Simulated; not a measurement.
# A free-standing Fe layer: spin-wave dispersion

A single flat layer of Fe atoms on a triangular lattice, 3.02 Å apart. Magnons computed with LDA in FLEUR, from exchange couplings between the atomic moments.

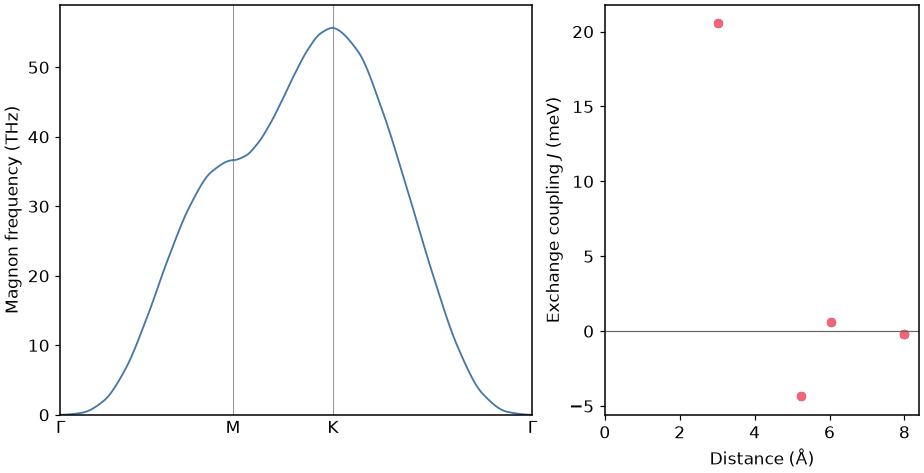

The order computed is ferromagnetic, with moments of 3.24 μB on Fe. The one branch reaches up to 55.67 THz, at K. From Γ towards M the energy starts as the square of the wavevector, as it should in a ferromagnet. The right-hand panel shows the strongest couplings. The largest, 20.6 meV between Fe atoms 3.02 Å apart, favours parallel moments. Energies are minus the sum of J e·e′ over all pairs, each counted twice, with unit vectors e. The calculation is adiabatic: no gap from magnetic anisotropy, and no damping, which in a metal can wash out the upper branches.

This is a model lattice, made to study magnetism, not a known crystal.

Measured cost of this study's runs, whether or not they are used above (FLEUR, Fe, 1 atom), all on 4 MPI ranks of Arm Neoverse V1, shared host:

| run | level | k-mesh | q-mesh | wall time |
| --- | --- | --- | --- | --- |
| SCF | LDA, LAPW, spin-polarised | 12×12×1 | – | 42 s |
| force theorem on a stored density | LDA, LAPW, spin-orbit | 9×9×1 | – | 3.8 s |
| force theorem on a stored density | LDA, LAPW, spin-orbit | 24×24×1 | – | 15 s |
| force theorem on a stored density | LDA, LAPW | 24×24×1 | 6×6×1 | 2.3 min |
| SCF | LDA, LAPW, spin-orbit | 24×24×1 | – | 35 s |

Each time is that of one step. Some steps read the files of earlier runs, which need not all be listed here.
